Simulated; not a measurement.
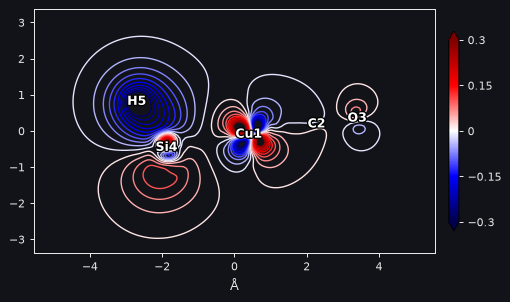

Figure. CH$_{3}$CuOSi. The HOMO−1 on the plane of atoms Cu1, Si4 and H5 (values in Å⁻³ᐟ²; the overall sign is arbitrary).

Geometry: B3LYP-D4/def2-SVP; not at a stationary point (largest force 1.0 eV/Å).

All numbers below come from RKS PBE0-D4/def2-TZVP.

The calculation's input:

```
crystal:
  periodic: [false, false, false]
  atoms:
    - {symbol: Cu, position_ang: [-0.007792, 0.007075, 0.882978]}
    - {symbol: C, position_ang: [-0.034997, -0.015364, 2.777128]}
    - {symbol: O, position_ang: [-0.053996, -0.038865, 3.907666]}
    - {symbol: Si, position_ang: [0.019123, 0.011637, -1.436864]}
    - {symbol: H, position_ang: [1.353672, 0.371454, -2.028654]}
    - {symbol: H, position_ang: [-0.949465, 0.981958, -2.054132]}
    - {symbol: H, position_ang: [-0.326544, -1.317895, -2.048132]}
basis:
  gaussian: {orbitals: def2-TZVP, initial_orbitals: start.molden}
hamiltonian: {xc: pbe0, dispersion: d4}
scf: {omitted_lower_state_checks: [starts]}
output: {forces: true, orbitals: {seedname: orbitals}}
```

Launched as:

```sh
dft run in.yaml --threads 4 --pin off --events-out ev --progress --plain --max-ram 3916MiB
```

> Where does this orbital lie, and at what energy?

By Hirshfeld shares it lies mainly on Si4 (about 35 %), H7 (about 30 %), Cu1 (about 15 %), H5 (about 10 %) and H6 (about 10 %). It is one of a degenerate set, so its orientation is arbitrary. Its energy is −8.58 eV.

Cost: a run of the PBE0-D4/def2-TZVP single point behind this (7 atoms in its input) took 2.7 s (wall time) on 4 threads of Arm Neoverse V1. The host was shared with other jobs. The program was a development build.
